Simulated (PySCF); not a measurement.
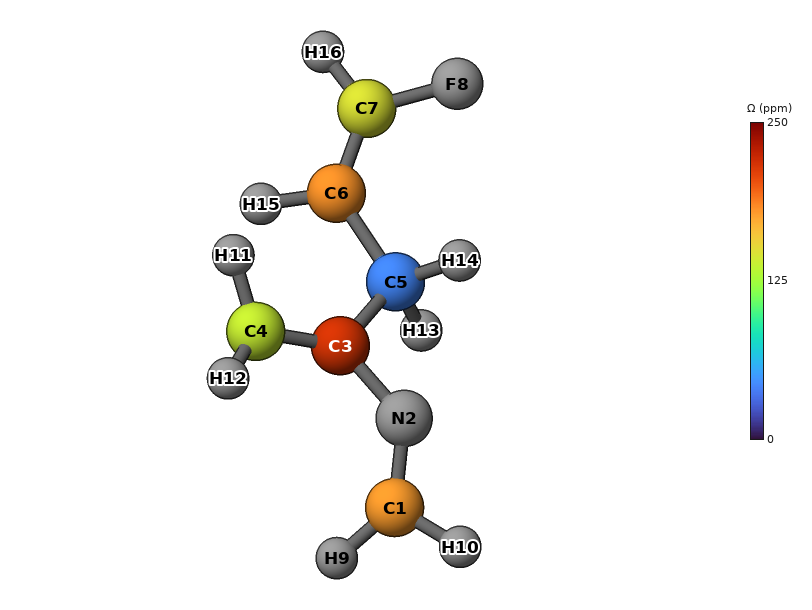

The C atoms are coloured by the span of their shielding tensor. Geometry: a frame of a GFN2-xTB molecular-dynamics simulation, not a minimum. Level of theory: GIAO PBE0/pcSseg-1 NMR shielding, non-relativistic, gas phase (PySCF 2.14.0). Principal shieldings σ11 ≤ σ22 ≤ σ33, span Ω = σ33 − σ11, skew κ = 3(σiso − σ22)/Ω.

**Which C atom has the most anisotropic shielding?**

C3, with a span of 216 ppm.

Give the shielding tensors of the C atoms.

```json
{"atom": "C1", "σ11": "−40.2", "σ22": "16.6", "σ33": "136.8", "σiso": "37.7", "Ω": "177.0", "κ": "0.36"}
{"atom": "C3", "σ11": "−91.7", "σ22": "26.6", "σ33": "123.9", "σiso": "19.6", "Ω": "215.7", "κ": "−0.10"}
{"atom": "C4", "σ11": "27.8", "σ22": "95.8", "σ33": "167.4", "σiso": "97.0", "Ω": "139.6", "κ": "0.03"}
{"atom": "C5", "σ11": "126.0", "σ22": "142.8", "σ33": "169.2", "σiso": "146.0", "Ω": "43.2", "κ": "0.23"}
{"atom": "C6", "σ11": "−25.7", "σ22": "105.3", "σ33": "154.1", "σiso": "77.9", "Ω": "179.8", "κ": "−0.46"}
{"atom": "C7", "σ11": "−64.2", "σ22": "78.3", "σ33": "83.2", "σiso": "32.4", "Ω": "147.4", "κ": "−0.93"}
```

Shieldings and span in ppm.

The PBE0/pcSseg-1 NMR shielding run behind this (16 atoms in its input) took 56 s (wall time) on one thread (processor not recorded).
